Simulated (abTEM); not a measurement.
# How ScS diffracts electrons along [110]

ScS (space group Fm3̄m, No. 225), a = 5.215 Å. A parallel beam of 200 keV electrons enters along [110]; the intensities behind ever thicker crystals come from a multislice simulation (abTEM) with the atoms at rest. Each diffracted beam stands for itself alone; its equivalents by symmetry are as strong.

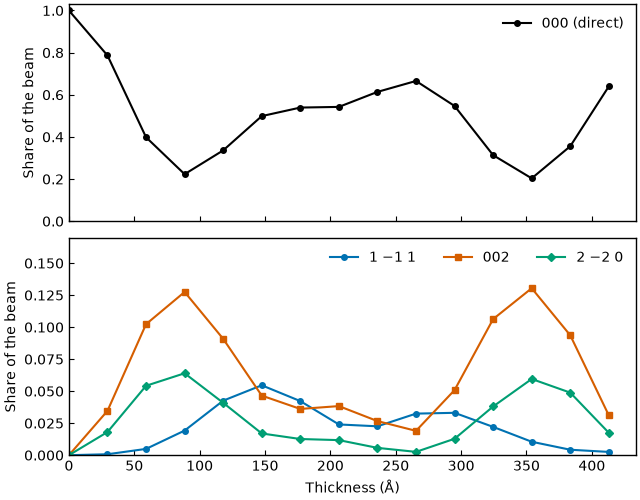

The direct beam falls to 22 % near 88 Å and is back at 67 % near 266 Å. This swing comes from repeated scattering: what leaves the direct beam returns to it further down. The strongest diffracted beam, 002, reaches 13.0 % at 354 Å. The points lie 30 Å apart, so quicker swings would not show.

Run time: 30 s on 1 thread of Arm Neoverse N1, shared host (abTEM, diffraction pattern, ScS).
